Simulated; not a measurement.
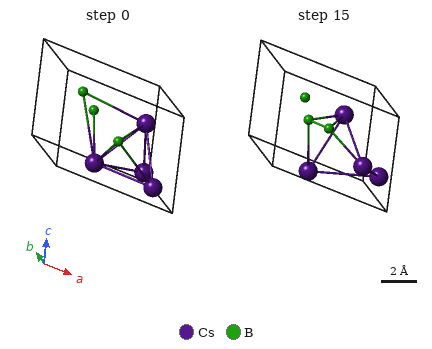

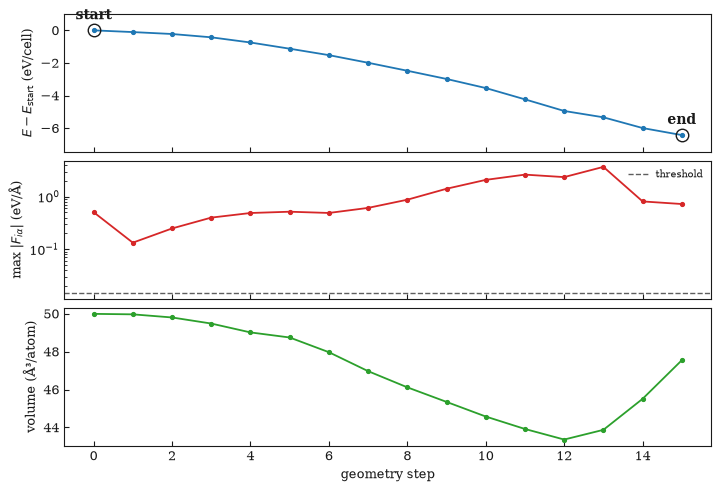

First and last geometry of a relaxation of crystalline Cs2B (built on the cubic Laves (C15)_227 type) (coarse preliminary run), with the history of the run. Style: ball-and-stick. Shown: the cell of the calculation, reduced to other axes, slightly off an axis. Lengths and directions refer to the drawn axes.

Theory: DFT PBE, scalar-relativistic, plane waves, PAW.

Input
```yaml
crystal:
  lattice:
    - [-0.013892517, 5.3712216593, 5.2012278499]
    - [5.3726470869, -0.0503637781, 5.237699111]
    - [5.3072539106, 5.342299744, 0.0150293982]
  atoms:
    - { symbol: Cs, position: [0.1270466513, 0.1269110673, 0.094388334] }
    - { symbol: Cs, position: [0.6254182015, 0.1244920077, 0.1284342927] }
    - { symbol: Cs, position: [0.1247038541, 0.1325757933, 0.6357880068] }
    - { symbol: Cs, position: [0.116868421, 0.6265902325, 0.1313401403] }
    - { symbol: B, position: [0.4864649516, 0.4961594225, 0.5169849614] }
    - { symbol: B, position: [0.7694979206, 0.7432714766, 0.7430642648] }
basis:
  ecutwfc: 420
kpoints:
  mp_grid: { grid: [4, 4, 4] }
hamiltonian:
  xc: pbe
scf:
  occupations: { method: gaussian, width: 0.1 }
output:
  forces: true
  stress: true
  eigenvalues: true
relax:
  adjacent_minimum: "off"
  f_tol: 0.015
  max_steps: 120
  cell: { stress_tol: 0.15 }
```

Launched with:
```bash
dft run input.yaml --threads 1 --pin off --max-ram 2560MiB --backend cpu --events-out ev --progress --plain --runs-dir out
```

Q: What do the curves and the structures tell?

A: The run was cut off at its time limit before the relaxation converged, so the last structure is only a point on the way. The energy falls by 6.422 eV per cell of the calculation in 15 geometry steps. Largest force component: 0.51 eV/Å at the start, 0.72 eV/Å at the end. The pressure goes from 0.10 to 1.10 GPa. B6 moves most relative to the cell: 1.81 Å along [1 −3 −3]. Largest moves by element: B 1.81 Å, Cs 1.71 Å. Cell: a 7.430 → 7.304 Å (−1.7 %), b 7.477 → 7.276 Å (−2.7 %), c 7.503 → 7.343 Å (−2.1 %), α 118.6° → 117.8°, β 91.5° → 91.3°, γ 119.3° → 119.2°. Volume −4.9 %. Some distances before and after: B5–B6 4.405 → 1.605 Å, Cs1–Cs3 3.441 → 5.061 Å, Cs2–B5 4.441 → 3.006 Å, Cs3–B5 4.511 → 3.079 Å. New near contacts form: B5–B6 (4.40 → 1.61 Å). Near contacts open: Cs1–Cs3 (3.44 → 5.06 Å), Cs1–Cs4 (3.66 → 4.83 Å), Cs2–Cs3 (3.68 → 4.89 Å). Among the angles between lasting bonds that change: Cs2–Cs1–Cs3 56.2° → 72.6°, Cs2–Cs4–Cs3 59.0° → 73.5°, Cs1–Cs3–Cs4 58.8° → 64.2°. The space group stays P1 (No. 1). Cost: 10 min on 1 thread of Arm Neoverse V1, with other jobs on the host, peak memory 0.66 GiB.
